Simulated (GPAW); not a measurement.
# Property calculation of NSF3 (charge −3)

System: NSF3, charge −3.
Method: PBE/plane waves, RKS, scalar-relativistic datasets (GPAW 26.7.0).

Some settings of this run were made unusual or wrong on purpose. The geometry comes from this level: GFN2-xTB.

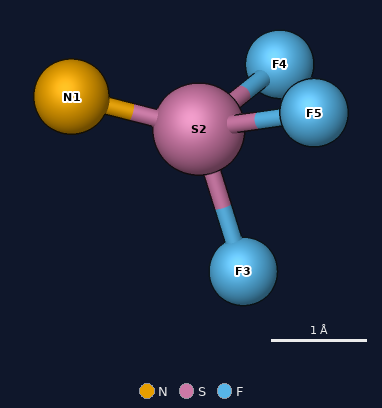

Figure 1. The structure as given in the input (ball-and-stick view, seen at a tilt; atoms are numbered from 1 in the order of the input).

Input (sp.py):
```python
from ase import Atoms
from gpaw import GPAW, PW

system = Atoms(['N', 'S', 'F', 'F', 'F'],
    positions=[[ -0.358080,  -0.004690,   1.626160],
               [ -0.053300,  -0.000320,   0.245520],
               [  1.060160,  -0.972240,  -0.423820],
               [ -1.148560,  -0.328830,  -0.906480],
               [  0.499780,   1.306070,  -0.541380]])
system.center(vacuum=4.5)

dft = GPAW(mode=PW(340),
           xc='PBE',
           charge=-3,
           occupations={'name': 'fermi-dirac', 'width': 0.05},
           maxiter=59,
           txt='-')
system.calc = dft

energy = system.get_potential_energy()
print(f'Energy                  {energy:.5f} eV')
forces = system.get_forces()
print('Forces (eV/Ang)')
for symbol, f in zip(system.symbols, forces):
    print(f'{symbol:2} {f[0]:9.4f} {f[1]:9.4f} {f[2]:9.4f}')
homo, lumo = dft.get_homo_lumo()
print(f'HOMO = {homo:.3f} eV')
print(f'LUMO: {lumo:.3f} eV')
print(f'Gap                     {lumo - homo:.3f} eV')
```

Run on 1 thread of AMD EPYC (Zen 3), 189 GiB of memory available, shared host.

Command:
```bash
python sp.py
```

The program's output:
```
__  _  _
 | _ |_)|_||  |
 |__||  | ||/\| - 26.7.0

units:  Angstrom and eV
cores:  1
OpenMP: False

Versions:
  Python: 3.12.14
  ASE:    3.29.0
  Numpy:  2.5.5
  Scipy:  1.18.1
  Libxc:  7.0.0

Input parameters:
  mode=PW(ecut=340.0),
  charge=-3,
  maxiter=59,
  occupations=Occupations(name='fermi-dirac', width=0.05),
  xc=XC(name='PBE')

Diagonalizing LCAO Hamiltonian
Converting LCAO to pw mode
        .---------------------------.
       /|                           |
      / |                           |
     /  |                           |
    /   |                           |
   /    |                           |
  /     |                           |
 *      |                           |
 |      |                           |
 |      |         N                 |
 |      |                           |
 |      |         S  F              |
 |      |      F     F              |
 |      |                           |
 |      .---------------------------.
 |     /                           /
 |    /                           /
 |   /                           /
 |  /                           /
 | /                           /
 |/                           /
 *---------------------------*

Atoms  # Å, Bohr magnetons
|   | symbol |        x |        y |        z |    initial magnetic moments |
|---|--------|----------|----------|----------|-----------------------------|
| 0 |      N | 5.290480 | 5.467550 | 7.032640 | ( 0.0000,  0.0000,  0.0000) |
| 1 |      S | 5.595260 | 5.471920 | 5.652000 | ( 0.0000,  0.0000,  0.0000) |
| 2 |      F | 6.708720 | 4.500000 | 4.982660 | ( 0.0000,  0.0000,  0.0000) |
| 3 |      F | 4.500000 | 5.143410 | 4.500000 | ( 0.0000,  0.0000,  0.0000) |
| 4 |      F | 6.148340 | 6.778310 | 4.865100 | ( 0.0000,  0.0000,  0.0000) |

Unit cell  # Å
| periodic |         x |         y |         z |   lengths |    angles |
|----------|-----------|-----------|-----------|-----------|-----------|
|       no | 11.208720 |  0.000000 |  0.000000 | 11.208720 | 90.000000 |
|       no |  0.000000 | 11.278310 |  0.000000 | 11.278310 | 90.000000 |
|       no |  0.000000 |  0.000000 | 11.532640 | 11.532640 | 90.000000 |

Number of symmetries: 1
Symmetry operations  # r_c * U_cc + t_c -> r_c
|   | kind |            matrix            |
|---|------|------------------------------|
| 0 |  E   |  1, 0, 0,  0, 1, 0,  0, 0, 1 |

BZ-sampling:
  Number of BZ points: 1
  Number of IBZ points: 1

  Monkhorst-Pack size: [1, 1, 1]
  Monkhorst-Pack shift: [0, 0, 0]

K-points  # in reciprocal-cell coordinates
|   |                                coordinates |     weight |
|---|--------------------------------------------|------------|
| 0 | (  0.00000000,   0.00000000,   0.00000000) | 1.00000000 |

Plane wave coefficients: 10384
Cutoff: 340.0 eV

Spin-components: 1 (collinear spins)
Bands:           20
Projectors:      25
Spin-degeneracy: 2
Datatype:        float64

  Storage: CPU
  Wave functions: 3_322_880 bytes (3_322_880 per core)
  Projectors: 4_818_176 bytes (4_818_176 per core)

Parallelization:
  kpt:    1
  domain: 1
  band:   1

Density:
  Valence electrons: 32.0
  Components: 1
  Grid points: [48 48 50]
  Charge: -3.0  # |e|

Potential:
  Grid points: [48 48 50]

species:
  N:
    name:    Nitrogen
    Z:       7.0
    valence: 5
    core:    2
    charge:  0.0  # [|e|]
    file:    N.PBE.gz
    compensation charges:
      type: gauss
      rc: 0.18  # [Å]
      lmax: 2
    cutoffs:
      filter: 1.11  # [Å]
      core: 0.96  # [Å]
    projectors
    | kind |    occ | energy [eV] | rcut [Å] |
    |------|--------|-------------|----------|
    |   2s |  2.000 |     -18.583 |    0.603 |
    |   2p |  3.000 |      -7.089 |    0.529 |
    |    s |        |       8.629 |    0.603 |
    |    p |        |      20.123 |    0.529 |
    |    d |        |       0.000 |    0.577 |

    Using partial waves for N as LCAO basis

  S:
    name:    Sulfur
    Z:       16.0
    valence: 6
    core:    10
    charge:  0.0  # [|e|]
    file:    S.PBE.gz
    compensation charges:
      type: gauss
      rc: 0.24  # [Å]
      lmax: 2
    cutoffs:
      filter: 1.77  # [Å]
      core: 1.66  # [Å]
    projectors
    | kind |    occ | energy [eV] | rcut [Å] |
    |------|--------|-------------|----------|
    |   3s |  2.000 |     -17.254 |    0.974 |
    |   3p |  4.000 |      -7.008 |    0.979 |
    |    s |        |       9.957 |    0.974 |
    |    p |        |      20.203 |    0.979 |
    |    d |        |       0.000 |    0.900 |

    Using partial waves for S as LCAO basis

  F:
    name:    Fluorine
    Z:       9.0
    valence: 7
    core:    2
    charge:  0.0  # [|e|]
    file:    F.PBE.gz
    compensation charges:
      type: gauss
      rc: 0.20  # [Å]
      lmax: 2
    cutoffs:
      filter: 1.14  # [Å]
      core: 0.74  # [Å]
    projectors
    | kind |    occ | energy [eV] | rcut [Å] |
    |------|--------|-------------|----------|
    |   2s |  2.000 |     -29.898 |    0.635 |
    |   2p |  5.000 |     -11.110 |    0.635 |
    |    s |        |      -2.687 |    0.635 |
    |    p |        |      16.102 |    0.635 |
    |    d |        |       0.000 |    0.635 |

    Using partial waves for F as LCAO basis

Reference energy: -20481.583758  # eV

eigensolver:
  PPCG
  Converge bands: occupied
  niter=2

density mixing:
  MSR1-Mixer
  Pratt-step length: 0.05
  Maximum mixing coefficient: 0.75
  Old densities: 10
  SVD Regularization: 0.005
  Good broyden scale: 1.0
  Trust region scale: 1.0
  Backstep threshold: 4.0
  History deletion threshold: 6.0
  Fourier metric: weight=20.0, sigma=0.015

occupation numbers:
  Fermi-Dirac:
    width: 0.0500  # eV

poisson solver:
  ecut: 2720.0  # eV
  # using Gaussian-shaped compensation charge: e^(-alpha r^2)
  alpha: 0.1026445532794032   # bohr^-2
xc functional:
  name: PBE with 2 nearest neighbor stencil

Initialization done in: 4.094 s

convergence criteria:
- Maximum [total energy] change in last 3 cyles: 0.0005 eV / valence electron
- Maximum integral of absolute [dens]ity change: 0.0001 electrons / valence electron
- Maximum integral of absolute [eigenst]ate change: 4e-08 eV^2 / valence electron
maximum number of iterations: 59

SCF iterations
|iter     |     time |      energy | eigst |  dens |
|---------|----------|-------------|-------|-------|
|iter:   1| 00:00:05 |  -23.578315 | +1.04 |       |
|iter:   2| 00:00:06 |  -48.657165 | +0.73 | -0.35 |
|iter:   3| 00:00:08 |-1724847.725926 | +6.10 | -0.15 |
|iter:   4| 00:00:10 |-1034.313591 | +1.98 | +1.69 |
|iter:   5| 00:00:12 | -202.148201 | +0.93 | +0.08 |
|iter:   6| 00:00:13 |   -1.532538 | +0.74 | -0.20 |
|iter:   7| 00:00:15 |   -5.986323 | -0.80 | -0.63 |
|iter:   8| 00:00:17 |    5.753974 | +0.30 | -0.62 |
|iter:   9| 00:00:19 |    1.366267 | -0.16 | -0.92 |
|iter:  10| 00:00:20 |   -1.156109 | -0.52 | -0.97 |
|iter:  11| 00:00:22 |   -3.252485 | -1.09 | -0.90 |
|iter:  12| 00:00:26 |   -2.712592 | -1.48 | -0.91 |
|iter:  13| 00:00:28 |   -2.869840 | -1.90 | -1.27 |
|iter:  14| 00:00:30 |   -2.588825 | -1.67 | -1.27 |
|iter:  15| 00:00:32 |   -2.670518 | -2.48 | -1.56 |
|iter:  16| 00:00:34 |   -2.756389 | -2.74 | -1.61 |
|iter:  17| 00:00:36 |   -2.577027 | -2.06 | -1.35 |
|iter:  18| 00:00:38 |   -2.637577 | -2.21 | -2.01 |
|iter:  19| 00:00:40 |   -2.598578 | -3.28 | -1.70 |
|iter:  20| 00:00:41 |   -2.596852 | -3.52 | -1.80 |
|iter:  21| 00:00:43 |   -2.593805c| -4.32 | -2.35 |
|iter:  22| 00:00:45 |   -2.593968c| -4.73 | -2.98 |
|iter:  23| 00:00:47 |   -2.594165c| -5.11 | -3.13 |
|iter:  24| 00:00:48 |   -2.594386c| -5.34 | -3.41 |
|iter:  25| 00:00:50 |   -2.594451c| -5.59 | -3.63 |
|iter:  26| 00:00:52 |   -2.594368c| -5.82 | -3.95 |
|iter:  27| 00:00:53 |   -2.594448c| -6.06 | -3.86 |
|iter:  28| 00:00:55 |   -2.594448c| -6.26 | -4.13c|
|iter:  29| 00:00:56 |   -2.594449c| -6.49 | -4.32c|
|iter:  30| 00:00:58 |   -2.594443c| -6.68 | -4.54c|
|iter:  31| 00:01:00 |   -2.594438c| -6.86 | -4.57c|
|iter:  32| 00:01:02 |   -2.594437c| -6.99 | -4.75c|
|iter:  33| 00:01:03 |   -2.594440c| -7.22 | -4.93c|
|iter:  34| 00:01:05 |   -2.594437c| -7.41c| -4.83c|

Converged in 34 steps
SCF loop duration: 60.597 s (1.782 s/step)
Energy contributions relative to reference atoms: (reference = -20481.583758)

Energy contributions:
  Kinetic:         -34.606950
  Coulomb:          61.380515
  Zero:              0.633165
  External:          0.000000
  Xc:              -29.940414
  Entropy:          -0.121507
  Spinorbit:         0.000000
  ----------------------------
  Free energy:      -2.655190
  Extrapolated:     -2.594437

dipole moment: (-16.810996, -16.917945, -17.372388)  # |e|*Ang

Fermi level: 7.451
Eigenvalues  # (at kpt = [0.000, 0.000, 0.000])
| band index |      eig [eV] | occ [0-2] |
|------------|---------------|-----------|
|          0 |       -22.411 |     2.000 |
|        ... |               |           |
|          9 |        -1.123 |     2.000 |
|         10 |        -0.148 |     2.000 |
|         11 |        -0.139 |     2.000 |
|         12 |         0.290 |     2.000 |
|         13 |         0.796 |     2.000 |
|         14 |         2.705 |     2.000 |
|         15 |         2.710 |     2.000 |
|         16 |         6.553 |     2.000 |
|         17 |         7.488 |     0.645 |
|         18 |         7.550 |     0.242 |
|         19 |         7.592 |     0.113 |

Gap: 0.935 eV
Transition (v -> c):
  (s=0, k=0, n=16, [0.00, 0.00, 0.00]) -> (s=0, k=0, n=17, [0.00, 0.00, 0.00])
No difference between direct/indirect transitions
vacuum-level: 8.442  # V
Energy                  -2.59444 eV

Forces  # eV/Ang
|        x |        y |        z |
|----------|----------|----------|
| -0.72931 | -0.18010 |  3.73690 |  # N    0
|  0.09290 |  0.00038 | -0.49366 |  # S    1
|  1.67474 | -1.43061 | -0.70664 |  # F    2
| -1.65482 | -0.22027 | -1.56138 |  # F    3
|  0.47477 |  1.86113 | -1.07260 |  # F    4

Force computation time: 0.557  # s
Forces (eV/Ang)
N    -0.7293   -0.1801    3.7369
S     0.0929    0.0004   -0.4937
F     1.6747   -1.4306   -0.7066
F    -1.6548   -0.2203   -1.5614
F     0.4748    1.8611   -1.0726
HOMO = 7.488 eV
LUMO: 7.550 eV
Gap                     0.062 eV
```

Outcome:

| quantity | value |
| --- | --- |
| outcome | converged |
| energy relative to the program's reference atoms | −2.5944 eV |
| largest force | 3.812 eV/Å |
| wall time | 67 s |
| peak memory | 0.34 GiB |

Diagnosis:

Some settings of this run were drawn to be unusual or wrong (charge set to -3). It converged; results that depend on the unusual settings are not reference values.
